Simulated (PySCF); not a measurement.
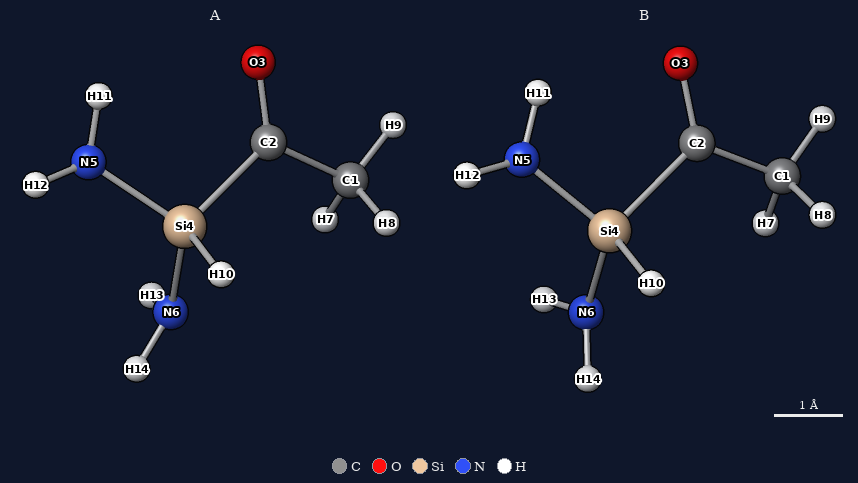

Two geometries of C$_{2}$H$_{8}$N$_{2}$OSi, drawn at one scale. One is the start of a relaxation, the other its converged end. A ball-and-stick model, seen at a tilt.

All numbers below come from PBE0-D3(BJ)/def2-SVP geometry optimisation, gas phase (PySCF). 

Question: Which geometry has the lower energy?

Answer: Structure B is the relaxed one. The start comes from GFN2-xTB. Its atoms were then displaced at random by about 0.01 Å. The atom that moves furthest after the best rigid fit is H13 (0.55 Å). By element the largest moves are H 0.55 Å, N 0.21 Å, O 0.13 Å, C 0.11 Å, Si 0.10 Å. Among the contacts that change: C2–Si4 1.880 → 1.940 Å, C1–H8 1.062 → 1.103 Å, C1–C2 1.536 → 1.505 Å, C1–H7 1.079 → 1.102 Å. Among the angles between lasting bonds that change: H11–N5–H12 109.2° → 113.8°, C2–Si4–N5 103.6° → 99.6°, H13–N6–H14 108.6° → 112.0°. Among other motions, groups turn about Si4–N6 by about 30°. After 11 geometry steps the energy has fallen by 4.05 kcal/mol.

The PBE0-D3(BJ)/def2-SVP geometry optimisation behind this (14 atoms in its input) took 2.2 min on one thread of Arm Neoverse N1, with a peak memory of 0.5 GiB. The host was shared, so the time is rough.
